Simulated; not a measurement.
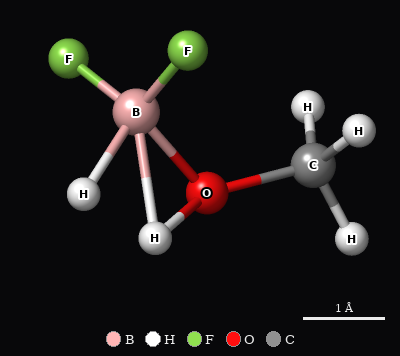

Starting structure of CH5BF2O. A ball-and-stick model, seen at a tilt.

The reaction that was planned forms B1–O6, H2–H5 and breaks B1–H2, H5–O6 (atoms numbered from 1 in input order).

Level of theory: RKS PBE0-D4/def2-SVP.

Input
```yaml
crystal:
  periodic: [false, false, false]
  atoms:
    - {symbol: B, position_ang: [-0.652600, 0.013600, -0.988300]}
    - {symbol: H, position_ang: [0.232000, 0.156700, -2.088400]}
    - {symbol: F, position_ang: [-1.718400, 0.814200, -1.084500]}
    - {symbol: F, position_ang: [-0.942400, -1.295600, -0.911200]}
    - {symbol: H, position_ang: [0.939700, 0.205900, -1.228100]}
    - {symbol: O, position_ang: [0.404100, 0.472000, -0.017200]}
    - {symbol: C, position_ang: [0.428500, -0.007400, 1.326400]}
    - {symbol: H, position_ang: [-0.439900, 0.382200, 1.859000]}
    - {symbol: H, position_ang: [1.344900, 0.357500, 1.787900]}
    - {symbol: H, position_ang: [0.404100, -1.099100, 1.344500]}
basis:
  gaussian: {orbitals: def2-SVP}
hamiltonian: {xc: pbe0, dispersion: d4}
relax: {f_tol: 0.04, max_steps: 150, escape_saddle: false, constraints: [{distance: [0, 5]}, {distance: [1, 4]}, {distance: [0, 1]}, {distance: [4, 5]}]}
```

Launched with:
```bash
dft run in.yaml --threads 4 --pin off --events-out ev --progress --plain --max-ram 9574MiB
```

Q: What does the optimiser find from here?

A: F3 moves most after the best rigid fit: 0.42 Å. By element the largest moves are F 0.42 Å, O 0.28 Å, H 0.28 Å, C 0.05 Å, B 0.04 Å. Some distances before and after: B1–H5 1.622 → 1.489 Å, O6–C7 1.427 → 1.418 Å, C7–H10 1.092 → 1.101 Å, B1–F4 1.343 → 1.348 Å. Among the angles between lasting bonds that change: H2–B1–F3 112.4° → 105.2°, H2–B1–O6 91.8° → 98.5°, F3–B1–F4 114.6° → 117.7°. Among other motions, groups turn about B1–O6 by about 25°. After 6 accepted moves (7 points after the start) the energy has fallen by 15.1 kJ/mol. The largest force component left free by the constraints goes from 0.73 to 0.028 eV/Å. The line search rejected the trial step at point 6 of the run, counted from 0. The run took 26 s on 4 threads of Intel Xeon @ 2.50GHz (shared host).

Final geometry:

```xyz
10

B    -0.6692    0.0502   -0.9778
H     0.2980   -0.0896   -2.0065
F    -1.5819    0.8997   -1.4677
F    -1.0717   -1.2021   -0.6849
H     0.7961    0.2918   -1.0846
O     0.2151    0.6636    0.0765
C     0.4574   -0.0270    1.2906
H    -0.3935    0.1277    1.9715
H     1.3614    0.3942    1.7509
H     0.5882   -1.1086    1.1321
```

The end point in the same view:

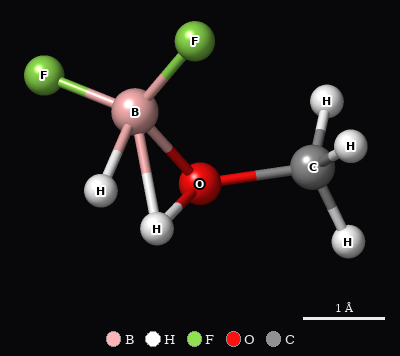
